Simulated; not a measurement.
# TaCdS3: structure types compared, part 3 of 4

Which of 2 starting structures gives the lowest energy for TaCdS3? Each is relaxed alike.

DFT PBE, scalar-relativistic, plane waves, PAW.

## Step 4: Full relaxation (candidate A)

Contents of input.yaml:

```yaml
crystal:
  lattice:
    - [4.1908510226, 0.0, 0.0]
    - [0.0, 4.1908510226, 0.0]
    - [0.0, 0.0, 6.6571466385]
  atoms:
    - { symbol: Ta, position: [0.0, 0.0, 0.1663300005], spin: 0.62 }
    - { symbol: Cd, position: [0.5, 0.5, 0.6069911192] }
    - { symbol: S, position: [0.5, 0.5, 0.9720612011] }
    - { symbol: S, position: [0.0, 0.5, 0.3573088396] }
    - { symbol: S, position: [0.5, 0.0, 0.3573088396] }
basis:
  ecutwfc: 420
kpoints:
  mp_grid: { grid: [10, 10, 6] }
hamiltonian:
  xc: pbe
scf:
  occupations: { method: gaussian, width: 0.1 }
output:
  forces: true
  stress: true
  eigenvalues: true
  populations: true
magnetization:
  spin_polarized: true
relax:
  adjacent_minimum: "off"
  f_tol: 0.01
  max_steps: 80
  cell: { stress_tol: 0.05 }
```

On the command line:

```
$ dft run input.yaml --threads 1 --pin off --max-ram 2560MiB --backend cpu --events-out ev --progress --plain --runs-dir out
```

Log:

```text
Warning: RAYON_NUM_THREADS=1 ignored (pool sized by the plan → 1); use --threads N
Engine: dft, x86_64-unknown-linux-gnu
Pseudopotentials: kind: paw
Pseudopotential: Ta, paw, valence charge 13, recommended cutoff 420 eV (normal), Ta.paw
Pseudopotential: Cd, paw, valence charge 20, recommended cutoff 420 eV (normal), Cd.paw
Pseudopotential: S, paw, valence charge 6, recommended cutoff 420 eV (normal), S.paw
Functional definition: PBE
  parameter kappa = 0.804
  parameter beta = 0.06672455060314922
  exchange = pbe_x(kappa = kappa, mu = beta*pi^2/3)
  correlation = pbe_c(beta = beta)
Crystal: 5 atoms, lattice volume = 116.921 Å³
Basis set: ecut = 420 eV, 2251 PW (Γ), exchange–correlation on 60×60×90 points (8 copies of the dense FFT grid, shifted against one another)
Bands: 31, of which v1, the nominal top of the filled ones, is band 26 counted from 1 (25 counted from 0)
Symmetry: 8 space group operations
Space group: P4mm (ITA 99), of the structure as read, at distance tolerance 4.9e-5 Å
Magnetic group: BNS 99.163 (UNI 823), of the structure as read, at distance tolerance 4.9e-5 Å
k-points: 84 of 600 (time reversal used)
Non-local potential: Ta, projectors of the file, l = 0: 3, l = 1: 2, l = 2: 2, l = 3: 1
Non-local potential: Cd, projectors of the file, l = 0: 3, l = 1: 2, l = 2: 2, l = 3: 1
Non-local potential: S, projectors of the file, l = 0: 2, l = 1: 2, l = 2: 2
PAW form: soft (Blöchl's): semilocal exchange-correlation on the pseudo side does not see the compensation charge
PAW one-centre angular grid: Ta, 590 points (default); XC on 64 Gauss nodes
PAW one-centre angular grid: Cd, 590 points (default); XC on 64 Gauss nodes
PAW one-centre angular grid: S, 110 points (default); XC on 64 Gauss nodes
Initial density: superposition of atomic densities (chi_scale 0.1, normalization cell, long waves kept (reshape's long-wave potential 0.06 eV rms))
Starting moments: Σ|m| = 0.62 μB on 1 of 5 sites
Initial wavefunctions: pseudopotential atomic-orbital guess
Functional: x = pbe(κ = 0.804, μ = 0.2195149727645171), c = pbe(β = 0.06672455060314922)
iter 1 solved again at ethr=2.48e-3 eV; its pass at ethr=3.10e-3 eV (dr2=1.27e0 eV) is discarded
SCF iter   1: F=—  HF=-20893.798098 eV  |F-HF|=—  |Δ(HF+E_count)|=         —  Δρ=1.92e-2 (↑1.92e-2 ↓1.74e-2)  dr2=1.28e0  dr2_m=3.37e-2  M=0.733 μB ∫|m|=0.762 μB  β_m=0.30  ethr=2.48e-3  ⟨swp⟩=1.0  Hψ=27168  notcnv=0
Mixer restart at iter 1: flushing history
preconditioner: auto → Kerker (q_TF=auto, 2.376 Å⁻¹)  [metal: Δε(μ)=0.012 eV  Ē_g=8.651 eV  σ=0.100 eV  W_gap=0.07  n_scr=28 (ndim 8)  ℏωp=20.3 eV  f_vac=0.075  D(μ)=3.52/eV (n_scr^D=28)]
spin=Collinear: Kerker preconditioning applied to the charge; magnetization (m = ρ↑ − ρ↓) channel mixes plain (no charge-response kernel on spin).
SCF iter   2: F=—  HF=-20893.666429 eV  |F-HF|=—  |Δ(HF+E_count)|=   1.32e-1  Δρ=1.46e-2 (↑1.46e-2 ↓1.26e-2)  dr2=7.41e-1  dr2_m=3.00e-2  M=0.823 μB ∫|m|=0.850 μB  β_m=0.65  ethr=2.48e-3  ⟨swp⟩=1.0  Hψ=5208  notcnv=0
SCF iter   3: F=—  HF=-20893.598077 eV  |F-HF|=—  |Δ(HF+E_count)|=   6.84e-2  Δρ=3.01e-3 (↑3.01e-3 ↓2.58e-3)  dr2=7.40e-2  dr2_m=2.25e-3  M=0.992 μB ∫|m|=1.063 μB  β_m=0.73  ethr=1.45e-3  ⟨swp⟩=3.1  Hψ=9538  notcnv=0  defer=38
SCF iter   4: F=—  HF=-20893.601868 eV  |F-HF|=—  |Δ(HF+E_count)|=         —  Δρ=1.69e-3 (↑1.69e-3 ↓1.49e-3)  dr2=1.86e-2  dr2_m=1.32e-3  M=1.063 μB ∫|m|=1.187 μB  β_m=0.73  ethr=1.45e-4  ⟨swp⟩=2.2  Hψ=7627  notcnv=0  defer=43
Mixer restart at iter 4: flushing history
SCF iter   5: F=—  HF=-20893.605612 eV  |F-HF|=—  |Δ(HF+E_count)|=   3.74e-3  Δρ=9.02e-4 (↑9.02e-4 ↓8.80e-4)  dr2=9.46e-3  dr2_m=3.16e-4  M=1.069 μB ∫|m|=1.211 μB  β_m=0.79  ethr=3.65e-5  ⟨swp⟩=1.2  Hψ=5284  notcnv=0  defer=54
SCF iter   6: F=—  HF=-20893.608522 eV  |F-HF|=—  |Δ(HF+E_count)|=   2.91e-3  Δρ=3.13e-4 (↑3.08e-4 ↓3.13e-4)  dr2=1.64e-3  dr2_m=6.71e-6  M=1.074 μB ∫|m|=1.244 μB  β_m=0.93  ethr=1.85e-5  ⟨swp⟩=2.0  Hψ=6677  notcnv=0  defer=84
SCF iter   7: F=—  HF=-20893.609762 eV  |F-HF|=—  |Δ(HF+E_count)|=   1.24e-3  Δρ=1.81e-4 (↑1.80e-4 ↓1.81e-4)  dr2=2.63e-4  dr2_m=8.02e-6  M=1.074 μB ∫|m|=1.246 μB  β_m=0.97  ethr=3.21e-6  ⟨swp⟩=2.0  Hψ=7071  notcnv=0  defer=95
SCF iter   8: F=—  HF=-20893.610017 eV  |F-HF|=—  |Δ(HF+E_count)|=   2.55e-4  Δρ=1.10e-4 (↑1.10e-4 ↓8.54e-5)  dr2=4.07e-5  dr2_m=2.43e-6  M=1.073 μB ∫|m|=1.243 μB  β_m=0.95  ethr=5.15e-7  ⟨swp⟩=2.0  Hψ=9120  notcnv=0  defer=99
SCF iter   9: F=—  HF=-20893.610116 eV  |F-HF|=—  |Δ(HF+E_count)|=   9.84e-5  Δρ=4.18e-5 (↑4.18e-5 ↓2.93e-5)  dr2=5.77e-6  dr2_m=4.90e-7  M=1.072 μB ∫|m|=1.241 μB  β_m=0.97  ethr=7.98e-8  ⟨swp⟩=2.0  Hψ=9163  notcnv=0  defer=100
SCF iter  10: F=—  HF=-20893.610124 eV  |F-HF|=—  |Δ(HF+E_count)|=   7.77e-6  Δρ=9.07e-6 (↑8.27e-6 ↓9.07e-6)  dr2=8.14e-7  dr2_m=9.25e-9  M=1.072 μB ∫|m|=1.240 μB  β_m=0.99  ethr=1.13e-8  ⟨swp⟩=2.0  Hψ=7931  notcnv=0  defer=99
SCF iter  11: F=—  HF=-20893.610125 eV  |F-HF|=—  |Δ(HF+E_count)|=   1.10e-6  Δρ=3.40e-6 (↑3.40e-6 ↓3.04e-6)  dr2=1.44e-7  dr2_m=9.58e-10  M=1.072 μB ∫|m|=1.240 μB  β_m=0.99  ethr=1.60e-9  ⟨swp⟩=2.0  Hψ=7584  notcnv=0  defer=99
SCF iter  12: F=-20893.610125 eV  HF=-20893.610125 eV  |F-HF|=2.46e-8  |Δ(HF+E_count)|=   1.10e-7  Δρ=1.81e-6 (↑1.81e-6 ↓1.68e-6)  dr2=5.14e-8  dr2_m=1.33e-10  M=1.072 μB ∫|m|=1.240 μB  ethr=1.96e-10  ⟨swp⟩=5.5  Hψ=20985  notcnv=0
SCF 1 converged in 12 iterations: F = -20893.610125 eV  dr2 = 5.14e-8
relax step   1: F+E_penalty+E_count = -20893.61012476 eV  Δ(F+E_penalty+E_count) = +0.000e0 eV  max|allowed force component| = 5.885e-2 eV/Å  Δτ_max = 0.0000 Å  P = -0.140 GPa  Ω = 116.921 Å³  (12 SCF iters, dr2 threshold 1.00e-7 eV, accepted)
[... from here on, the SCF cycles and remarks between the steps are left out ...]
relax step   2: F+E_penalty+E_count = -20893.61090496 eV  Δ(F+E_penalty+E_count) = -7.802e-4 eV  max|allowed force component| = 1.388e-1 eV/Å  Δτ_max = 0.0211 Å  P = -0.077 GPa  Ω = 116.505 Å³  energy of the carried Pulay correction = +6.908e-5 eV  (9 SCF iters, dr2 threshold 4.15e-7 eV, accepted)
relax step   3: F+E_penalty+E_count = -20893.61309540 eV  Δ(F+E_penalty+E_count) = -2.190e-3 eV  max|allowed force component| = 7.235e-2 eV/Å  Δτ_max = 0.0202 Å  P = +0.096 GPa  Ω = 116.021 Å³  energy of the carried Pulay correction = +1.497e-4 eV  (8 SCF iters, dr2 threshold 5.00e-7 eV, accepted)
relax step   4: F+E_penalty+E_count = -20893.61305633 eV  Δ(F+E_penalty+E_count) = +3.908e-5 eV  max|allowed force component| = 7.829e-2 eV/Å  Δτ_max = 0.0072 Å  P = +0.243 GPa  Ω = 116.090 Å³  energy of the carried Pulay correction = +1.382e-4 eV  (7 SCF iters, dr2 threshold 3.27e-7 eV, rejected (line search))
relax step   5: F+E_penalty+E_count = -20893.61340152 eV  Δ(F+E_penalty+E_count) = -3.061e-4 eV  max|allowed force component| = 1.265e-2 eV/Å  Δτ_max = 0.0042 Å  P = +0.094 GPa  Ω = 116.190 Å³  energy of the carried Pulay correction = +1.215e-4 eV  (12 SCF iters, accepted)
relax step   6: F+E_penalty+E_count = -20893.61343722 eV  Δ(F+E_penalty+E_count) = -3.570e-5 eV  max|allowed force component| = 9.262e-3 eV/Å  Δτ_max = 0.0022 Å  P = -0.042 GPa  Ω = 116.480 Å³  energy of the carried Pulay correction = +7.316e-5 eV  (8 SCF iters, dr2 threshold 4.14e-8 eV, accepted)
relax step   7: F+E_penalty+E_count = -20893.61346892 eV  Δ(F+E_penalty+E_count) = -3.170e-5 eV  max|allowed force component| = 2.375e-4 eV/Å  Δτ_max = 0.0012 Å  P = -0.001 GPa  Ω = 116.422 Å³  energy of the carried Pulay correction = +8.286e-5 eV  (7 SCF iters, dr2 threshold 8.35e-9 eV, accepted)
relax step   8: F+E_penalty+E_count = -20893.61339926 eV  Δ(F+E_penalty+E_count) = +6.966e-5 eV  max|allowed force component| = 1.877e-4 eV/Å  Δτ_max = 0.0000 Å  P = -0.001 GPa  Ω = 116.422 Å³  stress off target by 1.41e-3 GPa  SCF on the basis re-selected at this cell (its energy is not comparable with the rows above)  (5 SCF iters)
basis re-selected at this cell: Δ(F+E_penalty+E_count) = +6.966e-5 eV, ΔP = -0.000 GPa vs the last step (what re-selecting the basis moved, of the pressure what is left beyond the Pulay correction that the steps carried, after the strain that the cell walked since its last selection, with what the two solves' SCF thresholds leave and, on support functions, any second-order correction that the steps lacked; it is no measure of the basis error at this ecutwfc). This SCF's stress stands 1.41e-3 GPa from its target on what of the cell is left free (relax.cell.stress_tol is 5.00e-2 GPa) and its largest allowed force component is 1.88e-4 eV/Å (relax.f_tol is 1.00e-2 eV/Å): within both
SCF converged after 5 iterations
Magnetization: 1.0511 μB (26.0256 up, 24.9744 down)
Absolute magnetization: 1.2179 μB (∫|ρ↑−ρ↓|, with the PAW one-centre terms)
Spin contamination: 0.0164 ħ² per cell (⟨S²⟩ above its minimum at these occupations)
Per-site moments (μB) at R_I (Å): [(0.5694900959396676, 1.0096470754665674), (0.012024305530325016, 1.002212259085864), (-0.004544025754654426, 1.002212259085864), (-0.021142238452910623, 1.0096470754665674), (-0.02114223845291095, 1.0096470754665674)]
Free energy (F): -20893.613399 eV
Harris-Foulkes:  -20893.613399 eV  (|F-HF|=2.22e-10)
Internal energy: -20893.608581 eV  (E = F + TS)
E sigma→0 (E₀):  -20893.610990 eV
Entropy (-TS):   -0.004818 eV (-0.964 meV/atom)
Fermi energy:    8.779254 eV
--- Per-component energies (eV) ---
  E_band       = -728.624399
  E_kinetic    = 1189.791926
  E_local      = -5647.189645  (includes V_loc(G=0)·N_el)
  E_nonlocal   = 133.421073
  E_hartree    = 2474.455216
  E_xc         = -685.112843
  E_vxc        = -686.120319  (∫ρ·V_xc dr)
  E_paw        = -14280.371895  (= ΣΔE_a)
  E_vpaw       = -667.437985  (= ΣTr[D̂ρ^β])
  E_aug_tail   = 0.000168  (compensation charges beyond the density's cutoff)
  E_ewald      = -4078.602581
  E_smearing   = -0.004818  (= −TS)
  E_closure    = -0.000000  (closes the sum)
  Σ components = -20893.613399   (vs F -20893.613399, Δ=0.00e0)
--- Forces (eV/Å), atoms counted from 1 ---
  atom   1  Ta    -0.00000000    -0.00000000    -0.00005690
  atom   2  Cd    -0.00000000    -0.00000000    -0.00018789
  atom   3  S      0.00000000     0.00000000     0.00003124
  atom   4  S     -0.00000000     0.00000000     0.00010640
  atom   5  S      0.00000000    -0.00000000     0.00010640
  max |Σ_I F_I| component: 7.50e-7 eV/Å
--- Stress (GPa, compression-positive) ---
       -0.001408      -0.000000       0.000000
       -0.000000      -0.001408       0.000000
        0.000000       0.000000      -0.000317
  P = ⅓ Tr σ = -0.0010 GPa (-0.010 kbar)
--- Band table (eV; the first three rows and the last of 168) ---
  k-point 0 ↑: bands = ["-94.0164", "-60.6451", "-55.1017", "-55.1017", "-55.0539", "-27.1974", "-27.1792", "-27.1792", "-6.2803", "-3.8704", "-3.4805", "-0.1948", "-0.1948", "-0.0103", "-0.0011", "0.0878", "1.9755", "3.1961", "3.1961", "5.2634", "6.1234", "6.1234", "6.5056", "7.5925", "8.1979", "8.1979", "8.2685", "9.1265", "11.7287", "11.7287", "11.9779"]
[... 3 lines left out ...]
--- Relaxed structure (7 steps of the walk, 6 accepted, 1 SCFs on fresh bases) ---
  F+E_penalty+E_count = -20893.61339926 eV   max|allowed force component| = 1.877e-4 eV/Å   (the final SCF, on the basis selected at the relaxed cell)
  cell:  # Å, volume = 116.4221 Å³
    - [4.167357080841656, -1.0316329449048543e-35, -7.262695932130173e-33]
    - [-1.0316329449048543e-35, 4.167357080841656, 0.0]
    - [-1.1536757462934685e-32, 0.0, 6.703688870638937]
  atoms:
    - { symbol: Ta, position: [-4.090046726216544e-34, 2.5737787947340145e-85, 0.1655502630618587] }
    - { symbol: Cd, position: [0.5, 0.5, 0.6088941828971904] }
    - { symbol: S, position: [0.5, 0.5, 0.9713223211142051] }
    - { symbol: S, position: [3.0330683587673284e-34, 0.5, 0.35711661646337284] }
    - { symbol: S, position: [0.5, 2.4473585155598297e-69, 0.35711661646337284] }
--- Löwdin populations: 5 sites ---
  site symbol       q [e]    m [muB]
     0     Ta     12.2569     1.0773
     1     Cd     18.8137     0.0340
     2      S      6.7690    -0.0043
     3      S      6.3827    -0.0509
     4      S      6.3827    -0.0509
  spilling = 0.007744 (of n_electrons = 51.000000)
```

It took 8.4 min on 1 thread of Oxide Virtual Turin-like (Zen 5), shared host; peak memory 0.75 GiB.

The steps of the relaxation:

```csv
step,energy from step 1 (eV/cell),largest force component (eV/Å),pressure (GPa),volume (Å³)
1,0.0000,0.0589,-0.14,116.92
2,-0.0008,0.1388,-0.08,116.50
3,-0.0030,0.0723,0.10,116.02
4,-0.0029,0.0783,0.24,116.09
5,-0.0033,0.0127,0.09,116.19
6,-0.0033,0.0093,-0.04,116.48
7,-0.0033,0.0002,0.00,116.42
8,-0.0033,0.0002,0.00,116.42
```

Step 1 is the start. Step 8 repeats the geometry before it on a plane-wave basis chosen anew for that cell, so its energy need not be comparable with the rows above. Step 4 was tried and not accepted.

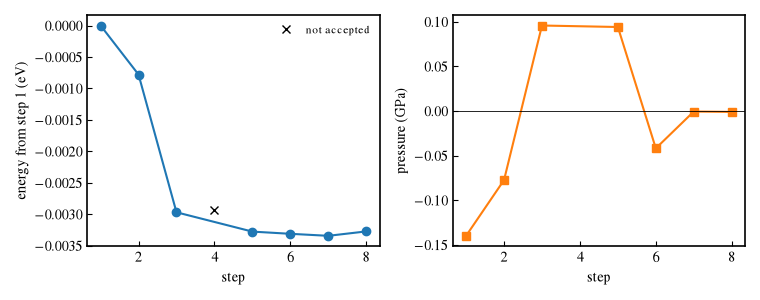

Energy and pressure along the relaxation.

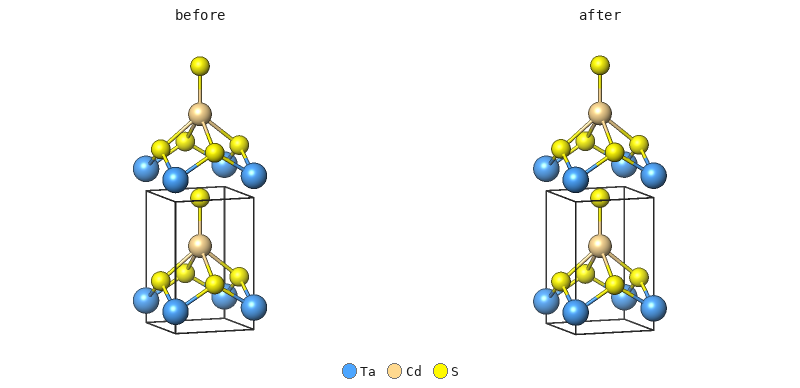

Before and after, at one scale. The change is too small to see at this scale.

|  | before | after | change |
| --- | --- | --- | --- |
| a (Å) | 4.191 | 4.167 | -0.6 % |
| b (Å) | 4.191 | 4.167 | -0.6 % |
| c (Å) | 6.657 | 6.704 | +0.7 % |
| volume (Å³/atom) | 23.38 | 23.28 | -0.4 % |
| shortest distance (Å) | 2.430 | 2.430 | 0.0 % |
| space group (0.01 Å) | P4mm | P4mm | same |

Forces and stress were held to the start's 8 operations: a distortion of lower symmetry was not tested.

Per atom:

```csv
atom,moment in the atom's sphere (μB),Löwdin electrons
Ta1,0.57,12.26
Cd2,0.01,18.81
S3,0.00,6.77
S4,-0.02,6.38
S5,-0.02,6.38
```

The Löwdin counts miss 0.39 of the 51 electrons, which the atomic orbitals do not span, so they are no charges.

## Step 5: Candidate B: cubic perovskite type (Pm-3m, No. 221)

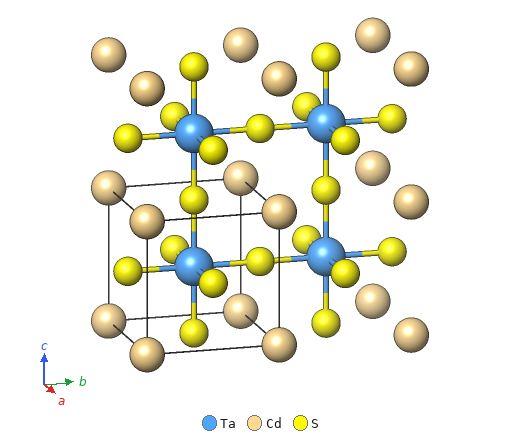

The start of candidate B, seen slightly off an axis (tantalum blue, cadmium orange, sulfur yellow); 1×2×2 cells, with atoms on the faces drawn twice.

```cif
data_structure
_symmetry_space_group_name_H-M 'P 1'
_symmetry_Int_Tables_number 1
_cell_length_a 4.6147
_cell_length_b 4.6147
_cell_length_c 4.6147
_cell_angle_alpha 90.000
_cell_angle_beta 90.000
_cell_angle_gamma 90.000
_cell_volume 98.27
loop_
_atom_site_label
_atom_site_type_symbol
_atom_site_fract_x
_atom_site_fract_y
_atom_site_fract_z
_atom_site_occupancy
Ta1 Ta 0.50000 0.50000 0.50000 1
Cd1 Cd 0.00000 0.00000 0.00000 1
S1 S 0.00000 0.50000 0.50000 1
S2 S 0.50000 0.00000 0.50000 1
S3 S 0.50000 0.50000 0.00000 1
```

## Step 6: A first look at the start (candidate B)

Contents of input.yaml:

```yaml
crystal:
  lattice:
    - [4.6146715202, 0.0, 0.0]
    - [0.0, 4.6146715202, 0.0]
    - [0.0, 0.0, 4.6146715202]
  atoms:
    - { symbol: Ta, position: [0.5, 0.5, 0.5] }
    - { symbol: Cd, position: [0.0, 0.0, 0.0] }
    - { symbol: S, position: [0.0, 0.5, 0.5] }
    - { symbol: S, position: [0.5, 0.0, 0.5] }
    - { symbol: S, position: [0.5, 0.5, 0.0] }
basis:
  ecutwfc: 420
kpoints:
  mp_grid: { grid: [4, 4, 4] }
hamiltonian:
  xc: pbe
scf:
  occupations: { method: gaussian, width: 0.1 }
  lower_state_search: "off"
output:
  forces: true
  stress: true
  eigenvalues: true
```

On the command line:

```
$ dft run input.yaml --threads 1 --pin off --max-ram 2560MiB --backend cpu --events-out ev --progress --plain --runs-dir out
```

Log (excerpt; [...] marks lines left out):

```text
Warning: RAYON_NUM_THREADS=1 ignored (pool sized by the plan → 1); use --threads N
[...]
Pseudopotentials: kind: paw
Pseudopotential: Ta, paw, valence charge 13, recommended cutoff 420 eV (normal), Ta.paw
Pseudopotential: Cd, paw, valence charge 20, recommended cutoff 420 eV (normal), Cd.paw
Pseudopotential: S, paw, valence charge 6, recommended cutoff 420 eV (normal), S.paw
Functional definition: PBE
[...]
Crystal: 5 atoms, lattice volume = 98.270 Å³
[...]
  atom   2  Cd     0.00000000     0.00000000     0.00000000
  atom   3  S      0.00000000     0.00000000    -0.00000000
  atom   4  S      0.00000000    -0.00000000    -0.00000000
  atom   5  S      0.00000000     0.00000000     0.00000000
[...]
--- Stress (GPa, compression-positive) ---
       14.824093       0.000000       0.000000
        0.000000      14.824093       0.000000
        0.000000       0.000000      14.824093
  P = ⅓ Tr σ = 14.8241 GPa (148.241 kbar)
--- Band table (eV; the first three rows and the last of 10) ---
[...]
```

It took 1.6 s on 1 thread of Oxide Virtual Turin-like (Zen 5), shared host; peak memory 0.39 GiB.

The probe gives pressure 14.8 GPa, largest force 0.00 eV/Å, gap on this mesh none (metal). Stress or forces are large, so a loose relaxation on a coarse mesh comes first.

(Continued in part 4 of 4.)
